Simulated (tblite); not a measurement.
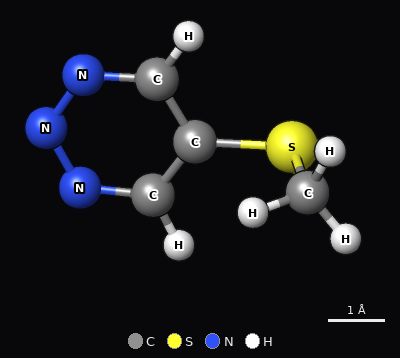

Starting structure of C4H5N3S. A ball-and-stick model, seen at a tilt.

The calculation used GFN2-xTB geometry optimisation, gas phase in tblite 0.8.0.

```xyz
13

C     2.3950    0.0265    0.1807
S     1.1833    0.1510   -1.1998
C    -0.4270    0.0152   -0.4777
C    -1.0959    1.1691   -0.0847
N    -2.3199    1.0696    0.4660
N    -2.9165   -0.0939    0.6049
N    -2.3250   -1.2068    0.2339
C    -1.1009   -1.1677   -0.2957
H     1.8451   -0.2302    1.1250
H     3.1134   -0.7562   -0.0924
H     2.8772    1.0149    0.3187
H    -0.5878    2.1183   -0.2072
H    -0.6454   -2.1094   -0.5895
```

Q: Predict the outcome.

A: The energy falls by 11.7 kcal/mol in 114 geometry steps. S2 moves most after the best rigid fit: 1.40 Å. Largest moves by element: S 1.40 Å, H 1.19 Å, N 0.71 Å, C 0.70 Å. Near-neighbour distances that change, for instance: C1–H9 1.122 → 1.086 Å, C3–C8 1.374 → 1.403 Å, S2–C3 1.770 → 1.742 Å, N5–N6 1.315 → 1.288 Å. Among the angles between lasting bonds that change: S2–C3–C4 119.3° → 126.5°, N5–C4–H12 122.5° → 115.5°, C3–C4–H12 118.0° → 123.5°. Among other motions, torsion angles change about S2–C3 by about 90°, C1–S2 by about 50°.

Final geometry:

```xyz
13

C     2.3238    0.3627    0.1004
S     1.2965   -1.0275   -0.4595
C    -0.3269   -0.4583   -0.1864
C    -0.6948    0.7844    0.3365
N    -1.9652    1.1070    0.4954
N    -2.9090    0.2896    0.1787
N    -2.6584   -0.8830   -0.3077
C    -1.4193   -1.2814   -0.5011
H     2.1540    0.5480    1.1568
H     3.3502    0.0466   -0.0581
H     2.1124    1.2447   -0.4969
H     0.0173    1.5386    0.6373
H    -1.2850   -2.2711   -0.9133
```

After the run, drawn alike:

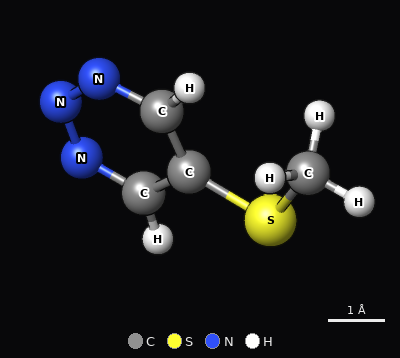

Run time: the GFN2-xTB geometry optimisation behind this (13 atoms in its input) took 0.7 s of wall time on one thread of Arm Neoverse V1, with a peak memory of 0.18 GiB. The host was shared, so the time is rough.
